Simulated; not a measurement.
Sc (1 atom in the cell, total charge +10), run with an electronic-structure code.

```
crystal:
  lattice:
    - [2.93847789, 0.0, 0.0]
    - [0.0, 2.93847789, 0.0]
    - [0.0, 0.0, 2.93847789]
  atoms:
    - { symbol: Sc, position: [0.0, 0.0, 0.0] }
kpoints:
  mp_grid: { grid: [12, 12, 12] }
scf:
  occupations: { method: fermi_dirac, width: 0.05 }
  max_iter: 100
hamiltonian:
  xc: pbe
  pseudopotentials: { kind: all_electron, lapw: { basis_error: 0.0005 } }
output:
  forces: true
  stress: true
  eigenvalues: true
total_charge: 10
```

Run as:
```bash
dft run input.yaml --threads 1 --pin off --max-ram 2048MiB --backend cpu --events-out ev --progress --plain --runs-dir out
```

What does the convergence history look like?

It converged, after 6 iterations. The residual comes down, with one marked jump up, by about 3 orders of magnitude, at step 4. From the first spectrum the program read the system as a metal and chose the LDOS preconditioner. The input holds a fault (a charge that the system can't hold). The SCF closed all the same, which doesn't make the results meaningful for the real system.

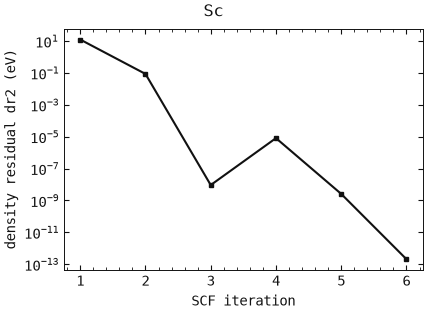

SCF iterations of a calculation: density residual dr2.

Run time: the run behind this took 2.8 s on one thread of Arm Neoverse V2, with a peak memory of 0.23 GiB. The host was shared with other jobs. The program was a development build.
